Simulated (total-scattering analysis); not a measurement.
# Liquid Zr: g(r) and the number of neighbours

1000 atoms of liquid Zr at 1800 K were simulated by classical molecular dynamics, EAM Zr potential (Mendelev and Ackland, Philos. Mag. Lett. 87, 349 (2007)). The density is 6.08 g/cm³. All curves are averages over 8.0 ps. How it was made: 1000 atoms placed at random at 6.06 g/cm³, melted at 2870 K for 8 ps, cooled at 50 K/ps. This is an undercooled liquid, since Zr melts at about 2128 K.

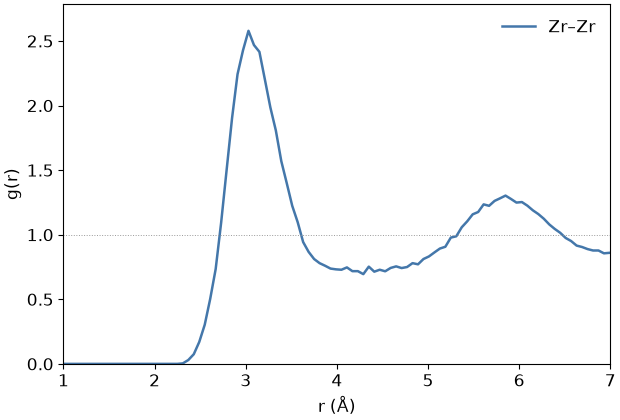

The Zr–Zr curve has its first peak at 3.02 Å and its first minimum at 4.28 Å. Counting up to there gives 12.79 Zr atoms around each Zr. g(r) doesn't fall to zero there (it stays at 0.72), so the count depends somewhat on where the shell is taken to end. Far out g(r) tends to 1, the average density: there is no long-range order.

The run (LAMMPS, dynamics of 50277 steps in all, Zr, 1000 atoms) took 1.9 min on 1 thread of Arm Neoverse V1, shared host.
